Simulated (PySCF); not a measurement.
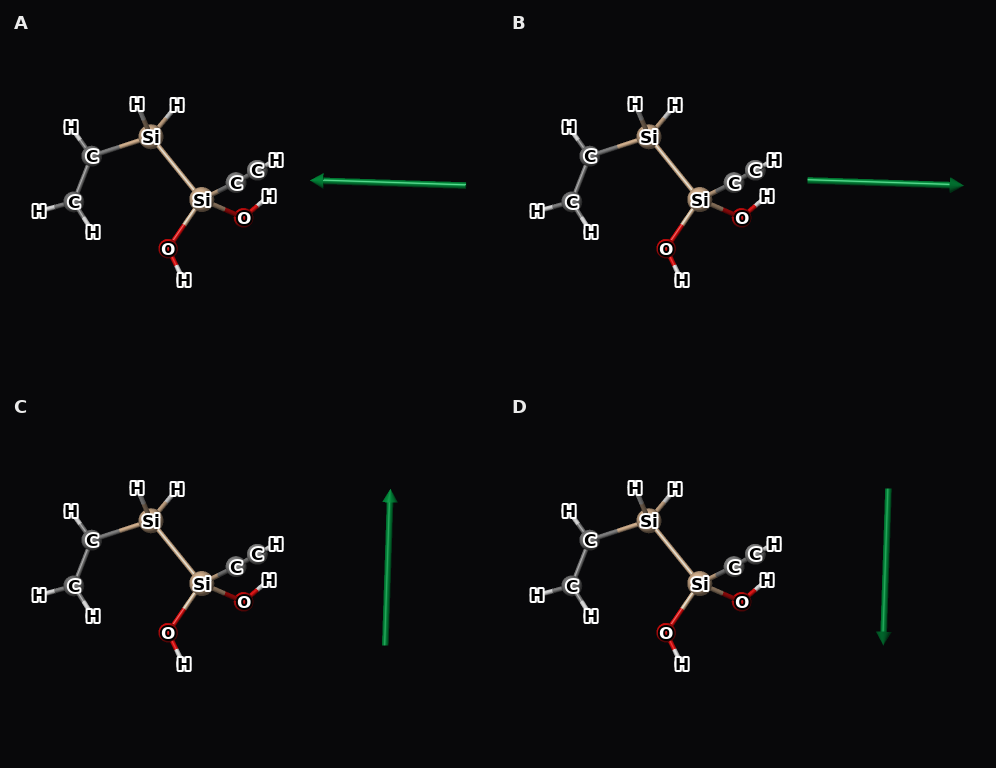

The same molecule four times, each with an arrow. The computed structure is the end point of a GFN2-xTB optimisation. No frequency run is at hand to confirm it as a minimum. Level of theory: PBE0/pcSseg-1, gas phase (PySCF 2.14.0).

Which arrow points along the dipole moment, from the negative to the positive end?

B. The dipole moment is 1.37 D.

The geometry is semi-empirical. Around Si such bond lengths and angles can be off by a tenth of an ångström or more and by several degrees, and values that hang on the shape move with them.

The PBE0/pcSseg-1 NMR shielding run behind this (16 atoms in its input) took 88 s on one thread of Intel Xeon at 2.5 GHz, with a peak memory of 0.78 GiB. The host was shared, so the time is rough.
